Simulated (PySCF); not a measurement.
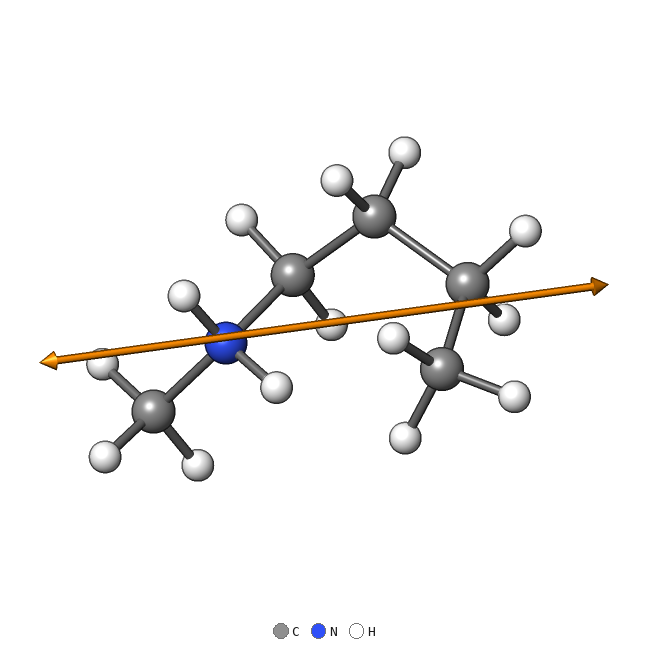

The double arrow shows the direction of the transition dipole to excited singlet state 6 (its length means nothing). State: charge +1, singlet. The geometry was computed by an optimisation with GFN2-xTB. No frequency run is at hand to confirm it as a minimum. Method: TDDFT CAM-B3LYP/def2-SVPD, vertical, gas phase, core orbitals frozen in the response (PySCF 2.14.0).

Question: Give its energy, strength and character.

Answer: 9.82 eV (126 nm), oscillator strength 0.050, of mixed character, with the largest part HOMO → LUMO+2 (weight 0.38); transition dipole 1.16 D.

Time and hardware: a run of the TDDFT CAM-B3LYP/def2-SVPD calculation behind this took 73 s of wall time on one thread of Intel Xeon Platinum 8259CL. Shared host.
